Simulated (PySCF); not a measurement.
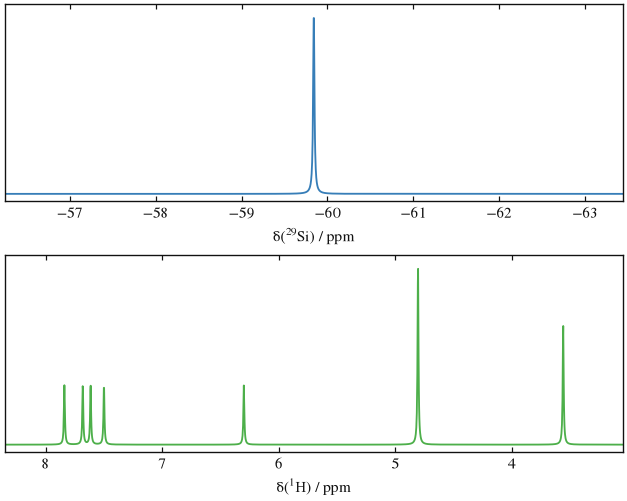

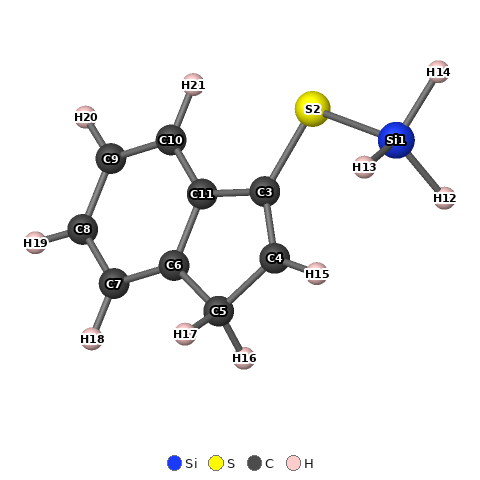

Spectrum and numbered structure of C₉H₁₀SSi, SMILES [SiH3]SC1=CCc2ccccc21. GIAO shifts, PBE0/pcSseg-2 with PySCF 2.14.0, at a PBE0-D3(BJ)/def2-SVP geometry (no frequency check), against TMS for ²⁹Si and TMS for ¹H computed at the same level. Gas phase, fully decoupled, line heights follow the number of nuclei, widths are arbitrary (no quadrupolar broadening); values of one conformer, averaged over methyl-type rotors and exact or near symmetry; other conformers aren't averaged in.

Q: Where does the ²⁹Si line lie?

A: At −59.8 ppm (Si1).

Q: Which atoms give which ¹H line?

A:
| δ (ppm) | nuclei | atoms |
| --- | --- | --- |
| 7.84 | 1 | H21 |
| 7.68 | 1 | H18 |
| 7.61 | 1 | H20 |
| 7.50 | 1 | H19 |
| 6.30 | 1 | H15 |
| 4.80 | 3 | H12, H13, H14 |
| 3.56 | 2 | H16, H17 |

The order of signals that lie close, as those under 0.08 ppm apart, is within the error of the method.

The PBE0/pcSseg-2 NMR shielding run behind this (21 atoms in its input) needed 4.3 min of wall time on one thread of Arm Neoverse V1, with a peak memory of 3.2 GiB. The host was shared with other jobs.
